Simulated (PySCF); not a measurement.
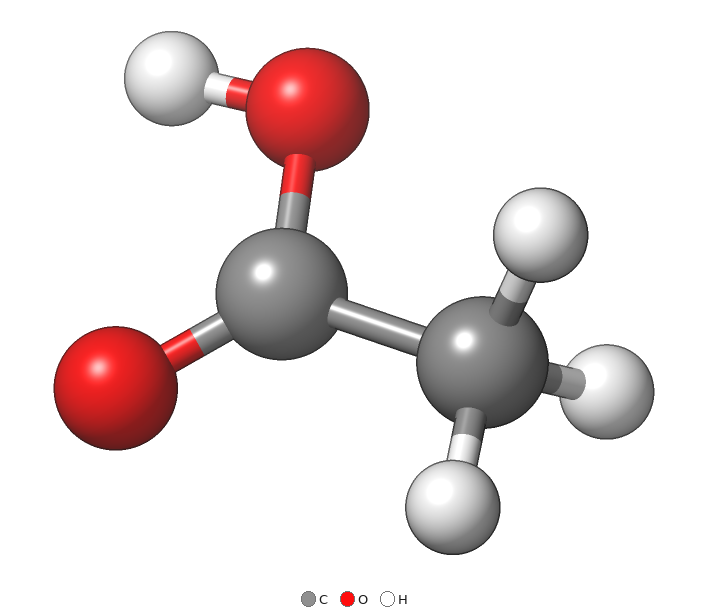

Computed geometry: PBE0-D3(BJ)/def2-SVP optimisation. No frequency run is at hand to confirm it as a minimum.

Give the structural formula.

SMILES: CC(=O)O

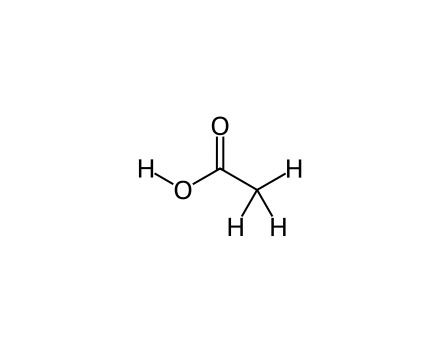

The PBE0-D3(BJ)/def2-SVP geometry optimisation behind this (8 atoms in its input) took 8.4 s on one thread (processor not recorded).
